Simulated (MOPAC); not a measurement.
**SbHBr2 (SMILES [Br][SbH][Br]): levels of theory compared**

We compute a comparison of 6 runs (AM1, MNDO, PM3, PM6, PM6-D3H4, PM7) of SbHBr2. 

Program for the calculation: MOPAC 23.2.5.

5 further runs of the same task are left out: 2 that didn't finish, 3 set aside as unsound or not needed.

### Step 1. The molecule

SbHBr2: 4 atoms, total charge 0, spin state singlet. SMILES: `[Br][SbH][Br]`. Geometry: a GFN2-xTB relaxation, a rough one for these elements and not checked as a minimum.

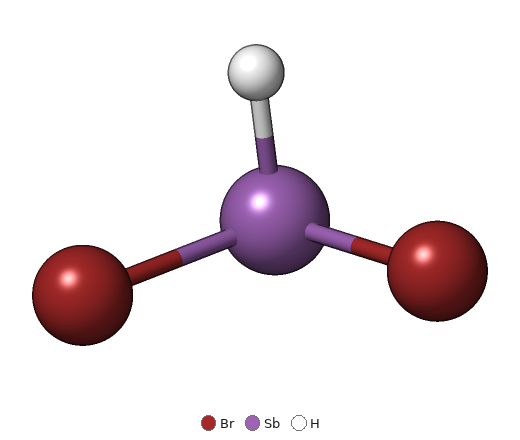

The structure, seen from a chosen angle (bromine red, antimony purple, hydrogen white).

### Step 2. Energy and forces at AM1 (run 1)

Input file calc.mop:

```
AM1 DISP GRADIENTS BONDS 1SCF AUX(PRECISION=6) THREADS=1
gradient of Br2HSb

Br -2.096310 1 0.141850 1 -0.128530 1
Sb 0.303000 1 -0.004500 1 -0.902760 1
Br 1.124880 1 -1.496980 1 0.961230 1
H 0.668440 1 1.359630 1 0.070050 1
```

Launch:

```
$ mopac calc.mop
```

calc.out:

```text
MOPAC v23.2.5
AM1 CALCULATION RESULTS
[...]
           Empirical Formula: H Br2 Sb  =     4 atoms
      MOLECULAR POINT GROUP   :   Cs
[...]
     SCF FIELD WAS ACHIEVED
[...]
                              SUM =         -6.34277 KCAL/MOL = FINAL HEAT OF FORMATION
          TOTAL ENERGY            =       -844.08590 EV
          ELECTRONIC ENERGY       =      -1493.22745 EV
          CORE-CORE REPULSION     =        649.14154 EV
          COSMO AREA              =        131.87 SQUARE ANGSTROMS
          COSMO VOLUME            =        126.80 CUBIC ANGSTROMS
          GRADIENT NORM           =         28.74254          =       14.37127 PER ATOM
          IONIZATION POTENTIAL    =         10.386691 EV
          HOMO LUMO ENERGIES (EV) =        -10.387 -1.581
          NO. OF FILLED LEVELS    =         10
          MOLECULAR WEIGHT        =        282.5659         POINT GROUP:  Cs
[...]
                             CARTESIAN COORDINATES
   1   Br       -2.096310000     0.141850000    -0.128530000
   2   Sb        0.303000000    -0.004500000    -0.902760000
   3   Br        1.124880000    -1.496980000     0.961230000
   4    H        0.668440000     1.359630000     0.070050000
           Empirical Formula: H Br2 Sb  =     4 atoms
      MOLECULAR POINT GROUP   :   Cs
[...]
              NET ATOMIC CHARGES AND DIPOLE CONTRIBUTIONS
  ATOM NO.   TYPE          CHARGE      No. of ELECS.   s-Pop       p-Pop
    1         Br          -0.360538        7.3605     1.98912     5.37142
    2         Sb           0.896862        4.1031     1.84904     2.25409
    3         Br          -0.360543        7.3605     1.98912     5.37142
    4          H          -0.175781        1.1758     1.17578
 DIPOLE           X         Y         Z       TOTAL
 POINT-CHG.     2.423     1.179    -5.390     6.026
 HYBRID        -0.403     0.769     2.348     2.504
 SUM            2.020     1.949    -3.042     4.139
[...]
 * JOB ENDED NORMALLY *
[...]
```

Wall time 0.04 s (1 thread of Intel Xeon 6975P-C (Granite Rapids), shared host).

### Step 3. Energy and gradient at MNDO (run 2)

Input file br2hsb.mop:

```
MNDO 1SCF BONDS DISP GRADIENTS AUX(PRECISION=6) THREADS=1
Br2HSb

Br -2.096310 1 0.141850 1 -0.128530 1
Sb 0.303000 1 -0.004500 1 -0.902760 1
Br 1.124880 1 -1.496980 1 0.961230 1
H 0.668440 1 1.359630 1 0.070050 1
```

Launch:

```
$ mopac br2hsb.mop
```

br2hsb.out:

```text
MOPAC v23.2.5
MNDO CALCULATION RESULTS
[...]
           Empirical Formula: H Br2 Sb  =     4 atoms
      MOLECULAR POINT GROUP   :   Cs
[...]
     SCF FIELD WAS ACHIEVED
[...]
                              SUM =          2.42332 KCAL/MOL = FINAL HEAT OF FORMATION
          TOTAL ENERGY            =       -832.22107 EV
          ELECTRONIC ENERGY       =      -1478.22834 EV
          CORE-CORE REPULSION     =        646.00728 EV
          COSMO AREA              =        131.87 SQUARE ANGSTROMS
          COSMO VOLUME            =        126.80 CUBIC ANGSTROMS
          GRADIENT NORM           =        100.38715          =       50.19357 PER ATOM
          IONIZATION POTENTIAL    =         11.292167 EV
          HOMO LUMO ENERGIES (EV) =        -11.292 -2.574
          NO. OF FILLED LEVELS    =         10
          MOLECULAR WEIGHT        =        282.5659         POINT GROUP:  Cs
[...]
                             CARTESIAN COORDINATES
   1   Br       -2.096310000     0.141850000    -0.128530000
   2   Sb        0.303000000    -0.004500000    -0.902760000
   3   Br        1.124880000    -1.496980000     0.961230000
   4    H        0.668440000     1.359630000     0.070050000
           Empirical Formula: H Br2 Sb  =     4 atoms
      MOLECULAR POINT GROUP   :   Cs
[...]
              NET ATOMIC CHARGES AND DIPOLE CONTRIBUTIONS
  ATOM NO.   TYPE          CHARGE      No. of ELECS.   s-Pop       p-Pop
    1         Br          -0.277789        7.2778     1.99530     5.28248
    2         Sb           0.665614        4.3344     1.92182     2.41256
    3         Br          -0.277784        7.2778     1.99530     5.28248
    4          H          -0.110041        1.1100     1.11004
 DIPOLE           X         Y         Z       TOTAL
 POINT-CHG.     1.912     1.075    -4.034     4.592
 HYBRID        -0.140     0.268     0.817     0.871
 SUM            1.771     1.343    -3.217     3.910
[...]
 * JOB ENDED NORMALLY *
[...]
```

It took 0.02 s on 1 thread of Intel Xeon 6975P-C (Granite Rapids), shared host.

Runs 3 to 5 aren't shown in full; the table further down has their settings and results.

### Step 4. Energy and forces at PM7 (run 6)

Input file job.mop:

```
PM7 1SCF DISP GRADIENTS BONDS AUX(PRECISION=9) THREADS=1
Br2HSb, PM7

Br -2.096310 1 0.141850 1 -0.128530 1
Sb 0.303000 1 -0.004500 1 -0.902760 1
Br 1.124880 1 -1.496980 1 0.961230 1
H 0.668440 1 1.359630 1 0.070050 1
```

Launch:

```
$ mopac job.mop
```

job.out:

```text
MOPAC v23.2.5
PM7 CALCULATION RESULTS
[...]
           Empirical Formula: H Br2 Sb  =     4 atoms
      MOLECULAR POINT GROUP   :   Cs
[...]
     SCF FIELD WAS ACHIEVED
[...]
                              SUM =        -11.56145 KCAL/MOL = FINAL HEAT OF FORMATION
          TOTAL ENERGY            =       -582.10359 EV
          ELECTRONIC ENERGY       =      -1205.80027 EV
          CORE-CORE REPULSION     =        623.69668 EV
          COSMO AREA              =        131.87 SQUARE ANGSTROMS
          COSMO VOLUME            =        126.80 CUBIC ANGSTROMS
          GRADIENT NORM           =         31.27381          =       15.63691 PER ATOM
          IONIZATION POTENTIAL    =         10.214780 EV
          HOMO LUMO ENERGIES (EV) =        -10.215 -1.395
          NO. OF FILLED LEVELS    =         10
          MOLECULAR WEIGHT        =        282.5659         POINT GROUP:  Cs
[...]
                             CARTESIAN COORDINATES
   1   Br       -2.096310000     0.141850000    -0.128530000
   2   Sb        0.303000000    -0.004500000    -0.902760000
   3   Br        1.124880000    -1.496980000     0.961230000
   4    H        0.668440000     1.359630000     0.070050000
           Empirical Formula: H Br2 Sb  =     4 atoms
      MOLECULAR POINT GROUP   :   Cs
[...]
              NET ATOMIC CHARGES AND DIPOLE CONTRIBUTIONS
  ATOM NO.   TYPE          CHARGE      No. of ELECS.   s-Pop       p-Pop       d-Pop
    1         Br          -0.148870        7.1489     1.90648     5.24020     0.00218
    2         Sb           0.277701        4.7223     1.94476     2.51218     0.26536
    3         Br          -0.148891        7.1489     1.90648     5.24023     0.00218
    4          H           0.020061        0.9799     0.97994
 DIPOLE           X         Y         Z       TOTAL
 POINT-CHG.     1.163     1.094    -1.793     2.401
 HYBRID         0.214     0.229    -0.289     0.426
 SUM            1.377     1.323    -2.082     2.825
[...]
 * JOB ENDED NORMALLY *
[...]
```

Run time: 0.04 s. Hardware: 1 thread of Intel Xeon 6975P-C (Granite Rapids), shared host.

### Step 5. The series

| run | level | heat of formation (kcal/mol) | dipole moment (D) | HOMO energy (eV) | LUMO energy (eV) | wall time |
| --- | --- | --- | --- | --- | --- | --- |
| 1 | AM1 | -6.34 | 4.14 | -10.39 | -1.58 | 0.04 s |
| 2 | MNDO | 2.42 | 3.91 | -11.29 | -2.57 | 0.02 s |
| 3 | PM3 | -5.90 | 5.18 | -11.31 | -2.94 | 0.04 s |
| 4 | PM6 | -17.86 | 3.15 | -10.05 | -0.84 | 0.04 s |
| 5 | PM6-D3H4 | -17.98 | 3.15 | -10.05 | -0.84 | 0.04 s |
| 6 | PM7 | -11.56 | 2.83 | -10.21 | -1.40 | 0.04 s |

### Step 6. Results

| quantity | value |
| --- | --- |
| run 6: total energy | -21.39191 Eh |
| run 6: dipole moment | 2.83 D |
| run 6: HOMO energy | -10.21 eV |
| run 6: LUMO energy | -1.40 eV |
| run 6: HOMO–LUMO gap | 8.82 eV |
| run 6: dispersion energy | -0.73 kJ/mol |
| run 6: heat of formation at this unrelaxed shape | -11.6 kcal/mol |
| run 6: largest force on an atom | 0.945 eV/Å |

**Reading.** The dipole moment (its size) runs from 2.83 D (PM7) to 5.18 D (PM3). The HOMO–LUMO gap runs from 8.38 eV (PM3) to 9.21 eV (PM6). Force-field and semi-empirical energies have zeros of their own, so their totals don't compare. All runs together took 0.22 s, the longest 0.04 s.
